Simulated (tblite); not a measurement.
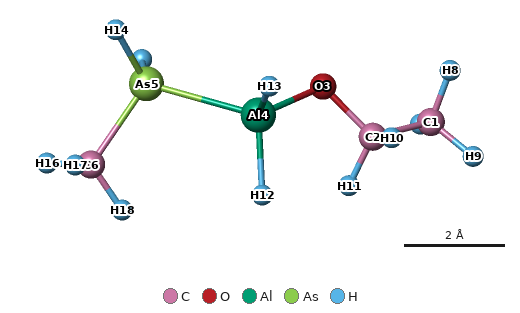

Figure 1. The input geometry (ball-and-stick view, seen at a tilt; atoms are numbered from 1 in the order of the input). Sticks mark near contacts.

## Run report: C3H12AlAsO, geometry relaxation (part 1 of 2)

System: C3H12AlAsO.
Method: GFN2-xTB geometry optimisation, gas phase (tblite 0.8.0).

What the program printed:
```
step      E/eV     max force
  0    -545.45651    2.987
  1    -545.75949    2.103
  2    -546.03552    1.526
  3    -546.14367    1.036
  4    -546.35289    0.696
  5    -546.38111    0.562
  6    -546.43589    0.355
  7    -546.44847    0.358
  8    -546.47053    0.295
  9    -546.48454    0.303
 10    -546.50130    0.284
 11    -546.51866    0.349
 12    -546.54080    0.420
 13    -546.56318    0.405
 14    -546.58071    0.331
 15    -546.59549    0.395
 16    -546.61476    0.367
 17    -546.63694    0.351
 18    -546.66184    0.390
 19    -546.69197    0.398
 20    -546.72910    0.509
 21    -546.76944    0.736
 22    -546.81358    0.756
 23    -546.85719    0.381
 24    -546.88118    0.377
 25    -546.89964    0.482
 26    -546.91951    0.666
 27    -546.94734    0.516
 28    -546.98334    0.342
 29    -546.99932    0.283
 30    -547.00897    0.265
 31    -547.01921    0.231
 32    -547.03233    0.372
 33    -547.04640    0.446
 34    -547.06039    0.399
 35    -547.07329    0.354
 36    -547.08526    0.322
 37    -547.09909    0.444
 38    -547.11743    0.530
 39    -547.13415    0.383
 40    -547.14399    0.191
 41    -547.14985    0.167
 42    -547.15422    0.236
 43    -547.15952    0.264
 44    -547.16713    0.210
 45    -547.17548    0.219
 46    -547.18071    0.233
 47    -547.18736    0.257
 48    -547.19403    0.201
 49    -547.20096    0.195
 50    -547.20800    0.195
 51    -547.21492    0.214
 52    -547.22236    0.279
 53    -547.23097    0.280
 54    -547.24262    0.265
 55    -547.25358    0.223
 56    -547.26254    0.202
 57    -547.26964    0.191
 58    -547.27558    0.161
 59    -547.27964    0.145
 60    -547.28289    0.147
 61    -547.28566    0.130
 62    -547.28976    0.143
 63    -547.29481    0.177
 64    -547.30016    0.217
 65    -547.30450    0.199
 66    -547.30814    0.144
 67    -547.31186    0.127
 68    -547.31554    0.167
 69    -547.31851    0.140
 70    -547.32029    0.105
 71    -547.32149    0.079
 72    -547.32249    0.063
 73    -547.32353    0.075
 74    -547.32454    0.073
 75    -547.32567    0.074
 76    -547.32681    0.061
 77    -547.32786    0.062
 78    -547.32883    0.067
 79    -547.32985    0.082
 80    -547.33110    0.091
 81    -547.33265    0.096
 82    -547.33442    0.118
 83    -547.33614    0.099
 84    -547.33772    0.092
 85    -547.33908    0.075
 86    -547.34062    0.077
 87    -547.34195    0.078
 88    -547.34283    0.056
 89    -547.34330    0.046
 90    -547.34361    0.042
 91    -547.34385    0.031
 92    -547.34407    0.032
 93    -547.34426    0.028
 94    -547.34446    0.030
 95    -547.34472    0.034
 96    -547.34507    0.043
 97    -547.34552    0.047
 98    -547.34601    0.048
 99    -547.34642    0.046
100    -547.34669    0.039
101    -547.34688    0.032
102    -547.34706    0.038
103    -547.34728    0.045
104    -547.34763    0.049
105    -547.34817    0.060
106    -547.34884    0.078
107    -547.34947    0.061
108    -547.34985    0.038
109    -547.35007    0.038
110    -547.35035    0.036
111    -547.35081    0.051
112    -547.35147    0.065
113    -547.35219    0.060
114    -547.35287    0.056
115    -547.35354    0.071
116    -547.35446    0.087
117    -547.35559    0.082
118    -547.35697    0.083
119    -547.35820    0.082
120    -547.35942    0.095
121    -547.36071    0.104
122    -547.36239    0.095
123    -547.36365    0.120
124    -547.36524    0.087
125    -547.36607    0.098
126    -547.36681    0.052
127    -547.36717    0.044
128    -547.36771    0.034
129    -547.36802    0.034
130    -547.36830    0.039
131    -547.36859    0.047
132    -547.36911    0.057
133    -547.36999    0.073
134    -547.37119    0.081
135    -547.37233    0.092
136    -547.37311    0.106
137    -547.37386    0.091
138    -547.37463    0.047
139    -547.37570    0.063
140    -547.37608    0.059
141    -547.37655    0.054
142    -547.37702    0.044
143    -547.37789    0.058
144    -547.37915    0.092
145    -547.38106    0.113
146    -547.38263    0.162
147    -547.38517    0.117
148    -547.38695    0.089
149    -547.38920    0.143
150    -547.39090    0.123
151    -547.39215    0.079
152    -547.39306    0.068
153    -547.39356    0.057
154    -547.39446    0.060
155    -547.39512    0.080
156    -547.39606    0.080
157    -547.39737    0.079
158    -547.39891    0.078
159    -547.39986    0.047
160    -547.40027    0.077
161    -547.40077    0.065
162    -547.40125    0.050
163    -547.40219    0.093
164    -547.40279    0.076
165    -547.40366    0.070
166    -547.40442    0.071
167    -547.40505    0.067
168    -547.40513    0.109
169    -547.40623    0.061
170    -547.40679    0.045
171    -547.40810    0.063
172    -547.40878    0.081
173    -547.41021    0.085
174    -547.41147    0.083
175    -547.41143    0.108
176    -547.41273    0.055
177    -547.41325    0.056
178    -547.41416    0.062
179    -547.41463    0.058
180    -547.41545    0.061
181    -547.41640    0.104
182    -547.41765    0.113
183    -547.41941    0.095
184    -547.42124    0.092
185    -547.42269    0.100
186    -547.42414    0.097
187    -547.42536    0.093
188    -547.42635    0.078
189    -547.42703    0.058
190    -547.42752    0.043
191    -547.42782    0.042
192    -547.42801    0.030
193    -547.42814    0.029
194    -547.42825    0.022
195    -547.42832    0.016
196    -547.42836    0.014
197    -547.42839    0.011
198    -547.42842    0.011
199    -547.42845    0.014
200    -547.42849    0.018
201    -547.42853    0.017
202    -547.42858    0.014
203    -547.42864    0.016
204    -547.42869    0.015
205    -547.42873    0.014
206    -547.42875    0.013
207    -547.42877    0.013
208    -547.42879    0.014
209    -547.42883    0.014
210    -547.42887    0.016
211    -547.42894    0.020
212    -547.42902    0.026
213    -547.42912    0.027
214    -547.42925    0.026
215    -547.42939    0.026
216    -547.42952    0.026
217    -547.42963    0.024
218    -547.42975    0.024
219    -547.42990    0.029
220    -547.43007    0.024
221    -547.43025    0.028
222    -547.43039    0.025
223    -547.43054    0.022
224    -547.43070    0.028
225    -547.43068    0.059
226    -547.43098    0.026
227    -547.43116    0.028
228    -547.43167    0.041
229    -547.43193    0.050
230    -547.43230    0.040
231    -547.43269    0.059
232    -547.43279    0.057
233    -547.43303    0.021
234    -547.43310    0.014
235    -547.43318    0.010
```

Trajectory as extended XYZ (Å, eV, eV/Å), 12 of the 236 frames kept, from step=0 to step=235:
```
18
Properties=species:S:1:pos:R:3:forces:R:3 step=0 energy=-545.45651
C    -3.4931   -0.1754    0.7730   -1.6330   0.9240  -0.1720
C    -2.2069   -0.1780   -0.0057    0.5020  -0.1990   0.0000
O    -1.2404    0.7043    0.5370    1.7840  -0.4160  -0.8820
Al    0.2170    0.5271   -0.5604   -2.9820   0.0830  -0.1600
As    2.3309    0.7700    0.6261   -0.6310   0.3290  -0.1710
C     3.4747   -0.7206    0.0187    0.4310   0.0650  -0.0310
H    -3.4370   -0.6054    1.7768    0.1440   0.0810  -0.3290
H    -3.8506    0.8965    0.8584    0.4360  -1.0880   0.1050
H    -4.2894   -0.6942    0.1745    0.7540   0.2240   0.6370
H    -2.4350    0.1858   -1.0155    0.0840  -0.3810  -0.1270
H    -1.7617   -1.2064   -0.0528   -0.5710   0.5750  -0.1600
H     0.1604   -0.9595   -1.1657    0.5700   0.1580   0.2720
H     0.2033    1.6022   -1.7439    0.3610  -0.0850   0.4070
H     3.0657    2.1054    0.1898    0.0300  -0.9690   0.9020
H     2.2091    0.6949    2.1747    0.8820   0.2960  -0.6650
H     4.2588   -0.9662    0.7649   -0.3950  -0.0170  -0.5180
H     3.9424   -0.3639   -0.9260   -0.1660  -0.3040   0.5290
H     2.8430   -1.6102   -0.2299    0.4000   0.7230   0.3630
18
Properties=species:S:1:pos:R:3:forces:R:3 step=21 energy=-546.76944
C    -3.5618   -0.0562    0.8540   -0.0250   0.0230   0.1430
C    -2.4986   -0.3880   -0.1751    0.2590   0.0230  -0.0770
O    -1.2410    0.1950    0.0890    0.1920   0.0850  -0.3070
Al    0.1395    0.5003   -0.8006    0.1470  -0.7170  -0.0790
As    2.3295    0.9094    0.7855   -0.0590  -0.1870   0.1010
C     3.4043   -0.5569    0.0715    0.1360  -0.2390  -0.0480
H    -3.2810   -0.3744    1.8507    0.2070  -0.1150   0.1020
H    -3.7410    1.0136    0.8947   -0.0030   0.0730  -0.1060
H    -4.4802   -0.5677    0.5886   -0.1220   0.0180  -0.0680
H    -2.8178   -0.0511   -1.1631   -0.1950   0.1260  -0.0890
H    -2.3341   -1.4620   -0.2680   -0.1810  -0.2120   0.2230
H     0.7873   -0.8763   -1.3939   -0.1280   0.5180   0.2540
H     0.2019    1.7221   -1.7279    0.0970   0.2170   0.0790
H     3.4312    1.9056    0.5553   -0.1150   0.1050   0.1800
H     2.8062    0.6206    2.2103   -0.2030   0.3160  -0.1970
H     4.2252   -0.7547    0.7589    0.1420  -0.0480  -0.0740
H     3.8105   -0.3070   -0.9091   -0.0860  -0.0100  -0.0150
H     2.8111   -1.4657   -0.0266   -0.0630   0.0230  -0.0230
18
Properties=species:S:1:pos:R:3:forces:R:3 step=43 energy=-547.15952
C    -3.3801    0.0382    0.8853   -0.0180  -0.0450   0.0210
C    -2.6804   -0.5424   -0.3399    0.1180   0.0150   0.0010
O    -1.3768   -0.0503   -0.4956   -0.0660  -0.0270   0.0730
Al    0.1352    0.4590   -0.8998    0.0550   0.0300  -0.1460
As    2.2197    0.7910    0.8216    0.1550   0.0790  -0.0410
C     3.4437   -0.5774    0.1221   -0.0730   0.0460   0.0350
H    -2.8591   -0.2801    1.7868    0.0240   0.0970  -0.0050
H    -3.3920    1.1258    0.8415    0.0760  -0.0500  -0.0170
H    -4.4082   -0.3172    0.9408    0.0630  -0.0210  -0.0690
H    -3.2351   -0.2993   -1.2547   -0.0820  -0.0020   0.0820
H    -2.6231   -1.6364   -0.2498   -0.0660   0.0900  -0.0030
H     0.9720   -0.7331   -1.4571    0.0150   0.0850  -0.0570
H     0.3890    1.9429   -1.3221   -0.0530  -0.0940  -0.0240
H     3.1917    1.9396    0.6409   -0.2270  -0.1250   0.0520
H     2.6335    0.6762    2.2637    0.0480  -0.0240   0.0710
H     4.3741   -0.6501    0.6830   -0.0110   0.0350   0.0210
H     3.6654   -0.3470   -0.9203   -0.0190  -0.0040   0.0020
H     2.9214   -1.5331    0.1476    0.0610  -0.0850   0.0060
18
Properties=species:S:1:pos:R:3:forces:R:3 step=64 energy=-547.30016
C    -3.1136    0.1485    0.9190    0.0880  -0.0480  -0.0780
C    -2.6536   -0.5550   -0.3544   -0.0620   0.0230   0.0280
O    -1.3707   -0.1300   -0.7041   -0.0230  -0.1110  -0.0070
Al    0.1085    0.4462   -1.1278    0.0160   0.0630   0.0170
As    1.8895    0.3747    0.9291   -0.0380   0.0710   0.0730
C     3.4435   -0.5941    0.2269    0.0200  -0.0770  -0.0600
H    -2.4314   -0.1252    1.7211   -0.0440   0.0560   0.0960
H    -3.0589    1.2237    0.7665   -0.0520   0.0040   0.0430
H    -4.1289   -0.1368    1.1867    0.0680  -0.0020  -0.0470
H    -3.3350   -0.3308   -1.1865    0.0060   0.0040   0.0630
H    -2.6512   -1.6420   -0.1954    0.0400   0.0540  -0.0380
H     1.0281   -0.5252   -1.9281    0.0150   0.0680   0.0270
H     0.2583    1.9923   -1.2689    0.0630  -0.1060  -0.0120
H     2.4031    1.7437    0.6180    0.0240  -0.0410   0.0450
H     2.4197    0.4930    2.3592   -0.1320  -0.0180  -0.1710
H     4.3745   -0.2970    0.7068    0.0030   0.0550  -0.0050
H     3.5102   -0.4139   -0.8456    0.0080   0.0170  -0.0060
H     3.2992   -1.6658    0.3714    0.0010  -0.0120   0.0320
18
Properties=species:S:1:pos:R:3:forces:R:3 step=85 energy=-547.33908
C    -2.9896    0.1879    0.9547   -0.0320   0.0230   0.0540
C    -2.6038   -0.5356   -0.3281    0.0370  -0.0330   0.0040
O    -1.3517   -0.1248   -0.7871   -0.0040   0.0370   0.0070
Al    0.1112    0.4618   -1.2587   -0.0050   0.0060   0.0060
As    1.7372    0.2307    0.8336    0.0300  -0.0350   0.0140
C     3.4324   -0.5800    0.2509   -0.0100   0.0240   0.0370
H    -2.2823   -0.0389    1.7511    0.0540  -0.0090  -0.0510
H    -2.9875    1.2605    0.7845    0.0180   0.0470  -0.0110
H    -3.9825   -0.1202    1.2678   -0.0530  -0.0190   0.0230
H    -3.3538   -0.3310   -1.1035    0.0270  -0.0190   0.0030
H    -2.5740   -1.6162   -0.1455   -0.0330  -0.0260  -0.0270
H     1.0536   -0.4623   -2.0891   -0.0260   0.0270  -0.0060
H     0.2892    2.0061   -1.3356    0.0170  -0.0480  -0.0330
H     2.1984    1.6376    0.6973    0.0110   0.0580   0.0410
H     2.0603    0.2546    2.3176   -0.0010  -0.0050  -0.0750
H     4.2939   -0.0758    0.6902   -0.0300  -0.0470   0.0170
H     3.4978   -0.5130   -0.8351   -0.0420  -0.0010   0.0040
H     3.4423   -1.6352    0.5292    0.0420   0.0210  -0.0060
18
Properties=species:S:1:pos:R:3:forces:R:3 step=107 energy=-547.34947
C    -2.9442    0.1954    0.9699    0.0050   0.0000  -0.0310
C    -2.6002   -0.5271   -0.3278    0.0020   0.0100   0.0020
O    -1.3532   -0.1259   -0.8090   -0.0020  -0.0030  -0.0020
Al    0.1099    0.4289   -1.3183   -0.0020   0.0070   0.0020
As    1.7113    0.2660    0.8144   -0.0160   0.0140   0.0180
C     3.4124   -0.5416    0.2619   -0.0040  -0.0400  -0.0110
H    -2.1673    0.0050    1.7098   -0.0150  -0.0090   0.0000
H    -2.9942    1.2666    0.7903   -0.0030   0.0030   0.0080
H    -3.9019   -0.1539    1.3481    0.0200   0.0170   0.0180
H    -3.3593   -0.3096   -1.0908   -0.0010  -0.0180   0.0380
H    -2.5840   -1.6100   -0.1512    0.0030   0.0060  -0.0280
H     0.9932   -0.5307   -2.1625    0.0230  -0.0160   0.0160
H     0.3446    1.9610   -1.4334    0.0080   0.0000  -0.0090
H     2.2051    1.6742    0.8608   -0.0190  -0.0170   0.0020
H     1.9477    0.1302    2.3024   -0.0050   0.0080   0.0060
H     4.2731   -0.0447    0.7103   -0.0350  -0.0170  -0.0120
H     3.4799   -0.4804   -0.8249    0.0270   0.0050   0.0180
H     3.4185   -1.5972    0.5441    0.0110   0.0500  -0.0340
```

The GFN2-xTB geometry optimisation behind this (18 atoms in its input) took 2.9 s on one thread of Arm Neoverse N1, with a peak memory of 0.18 GiB. The host was shared with other jobs, which can slow a run.
